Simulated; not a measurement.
# Bands of 1T-CaCl₂ 4 layers along high-symmetry lines in an electric field

1T-CaCl₂ 4 layers; a = 4.077 Å in the plane. Computed with PBE (a plane-wave cutoff of 420 eV and 12 × 12 × 1 k-points). The field stands at right angles to the layer. Each panel has its zero at its own valence-band top.

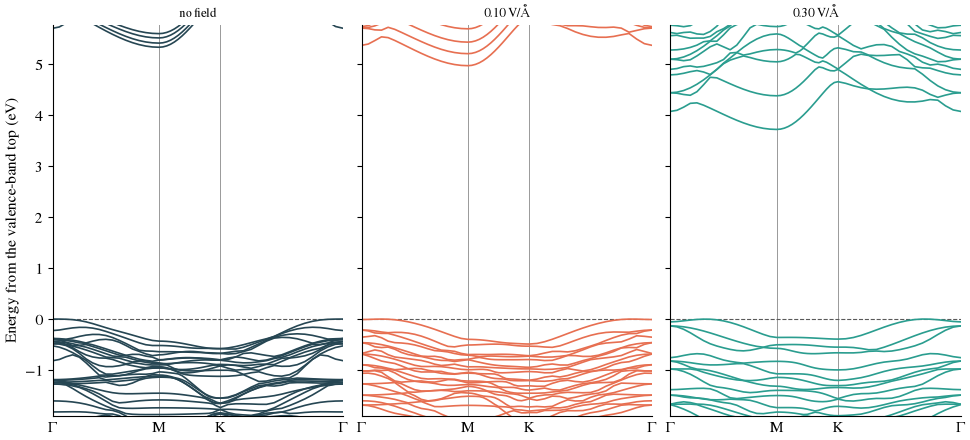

```
   field  gap on the path (eV)  smallest vertical gap (eV)                                     valence top  conduction bottom
no field                  5.33                        5.71                                               Γ                  M
0.10 V/Å                  4.97                        5.30  between Γ and M (about 19 % of the way from Γ)                  M
0.30 V/Å                  3.72                        4.00  between Γ and K (about 31 % of the way from Γ)                  M
```

The gap on this path is largest with no field, 5.33 eV, and smallest with 0.30 V/Å, 3.72 eV. PBE as a rule gives too small a gap, so the measured one is probably larger.

Measured cost of the runs behind these results (PBE-D3(BJ), CaCl2, 12 atoms, k-mesh 12×12×1, cutoff 420 eV), all on 4 threads of Arm Neoverse V2, shared host:

| run | runs | wall time |
| --- | --- | --- |
| SCF, bands and DOS | 1 | 44 s |
| SCF and bands | 2 | 44 s each |
